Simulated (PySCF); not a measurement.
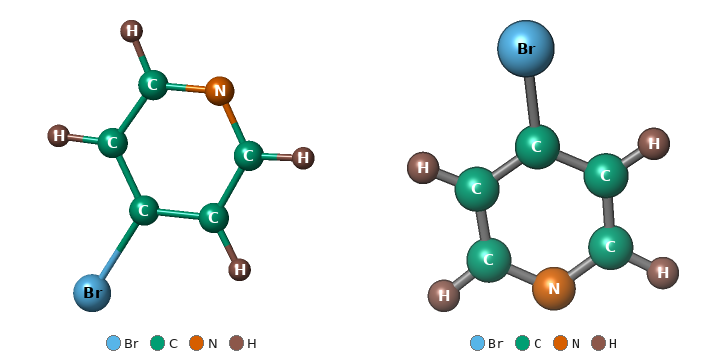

Two views of one molecule.

Computed geometry: GFN2-xTB optimisation. No frequency run is at hand to confirm it as a minimum.

Question: Which formula does it have?

Answer: C5H4BrN, 11 atoms: 5 carbon, 4 hydrogen, 1 bromine and 1 nitrogen.

Question: Does it have rings?

Answer: Independent rings (smallest set): 1 of 6 members, 1 of them aromatic.

Question: Name some functional groups or characteristic bonds that it holds.

Answer: Among them: C–Br bond.

Question: What is the point group of this geometry?

Answer: C2v.

The parts below concern this one geometry. Atoms keep their numbers from picture to picture.

Electronic properties

No frequency run is at hand to confirm it as a minimum. Method: B3LYP/pcJ-1 (pcSseg-1 on Br), gas phase (PySCF 2.14.0).

Predict the main results.

- dipole moment: 0.73 D
- HOMO energy (Kohn–Sham orbital): −7.42 eV
- LUMO energy (Kohn–Sham orbital): −1.28 eV
- HOMO–LUMO gap: 6.14 eV

Spin–spin coupling

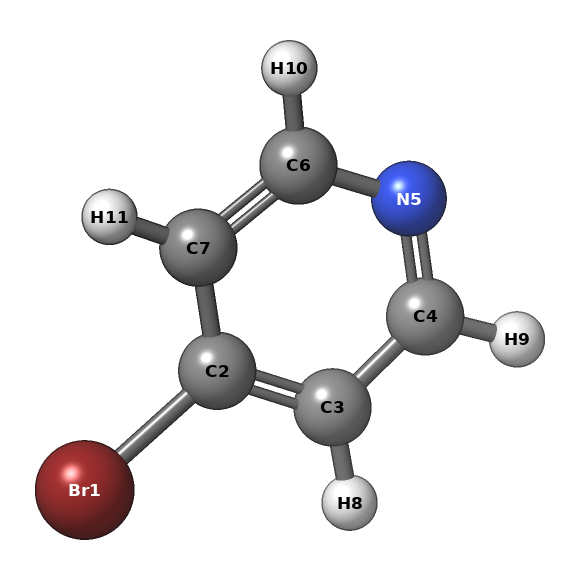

No frequency run is at hand to confirm it as a minimum. Level of theory: B3LYP/pcJ-1 (pcSseg-1 on Br) indirect spin-spin coupling, non-relativistic, gas phase (PySCF 2.14.0). Isotopes: 13C, 1H, 15N.

Give the spin–spin coupling constants of these pairs, with the number of bonds between them: C4/N5, N5/C6, C3/N5, N5/H9, N5/H10, N5/C7, C2/N5, N5/H11, N5/H8.

| pair | bonds apart | J (Hz) |
| --- | --- | --- |
| C4, N5 | 1 | −1.1 |
| N5, C6 | 1 | −1.1 |
| C3, N5 | 2 | 2.2 |
| N5, H9 | 2 | −11.5 |
| N5, H10 | 2 | −11.5 |
| N5, C7 | 2 | 2.2 |
| C2, N5 | 3 | −5.0 |
| N5, H11 | 3 | −1.3 |
| N5, H8 | 3 | −1.3 |

Quadrupole coupling

No frequency run is at hand to confirm it as a minimum. Electric field gradients from the ground-state density, B3LYP/pcJ-1 (pcSseg-1 on Br) (PySCF 2.14.0), non-relativistic apart from any core potentials.

Give the largest field-gradient component, the quadrupole coupling constant and the asymmetry for 79Br at Br1 (Q = 313 mb), 14N at N5 (Q = 20.44 mb), 2H at H8 (Q = 2.86 mb), 2H at H9 (Q = 2.86 mb).

```tsv
atom	V_zz (a.u.)	e²qQ/h (MHz)	η
Br1	8.034	590.8	0.07
N5	−1.155	−5.54	0.37
H8	0.316	0.213	0.08
H9	0.309	0.208	0.07
```

The geometry is semi-empirical. Around Br such bond lengths and angles can be off by a tenth of an ångström or more and by several degrees, and values that hang on the shape move with them.

Cost: the PySCF run behind this (11 atoms in its input) needed 58 s of wall time on one thread (processor not recorded).
